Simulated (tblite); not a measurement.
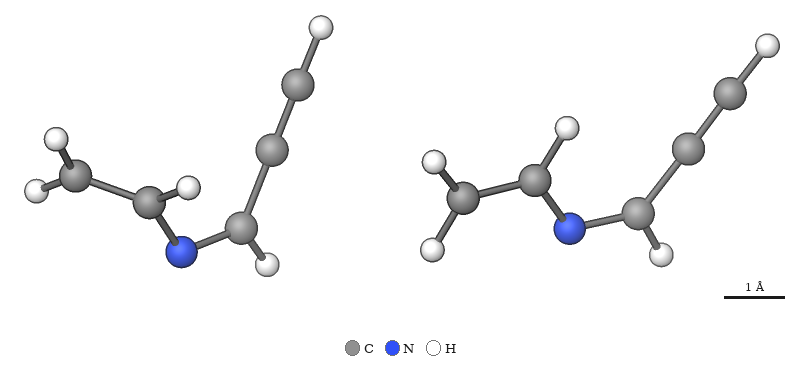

Two geometries of C5H5N, drawn at one scale. One is the start of a relaxation, the other its converged end. A ball-and-stick model, seen at a tilt.

Theory: GFN2-xTB geometry optimisation, gas phase (tblite). 

### Which one is relaxed?

The right one is the relaxed one. The energy falls by 29.5 kJ/mol in 91 geometry steps. An H atom moves most after the best rigid fit: 1.31 Å. Largest moves by element: H 1.31 Å, C 0.56 Å, N 0.48 Å. Near-neighbour distances that change, for instance: C–N 1.447 → 1.376 Å, C–C 1.447 → 1.417 Å, C–H 1.074 → 1.091 Å, C–N 1.290 → 1.273 Å. Bond angles that change, for instance: C–C–N 116.6° → 127.8°, C–C–H 121.6° → 115.5°, N–C–H 121.7° → 116.8°. Groups turn about C–N by about 60°.

The GFN2-xTB geometry optimisation behind this (11 atoms in its input) needed 0.3 s (wall time) on one thread of Arm Neoverse V2, with a peak memory of 0.18 GiB. The host was shared with other jobs, which can slow a run.
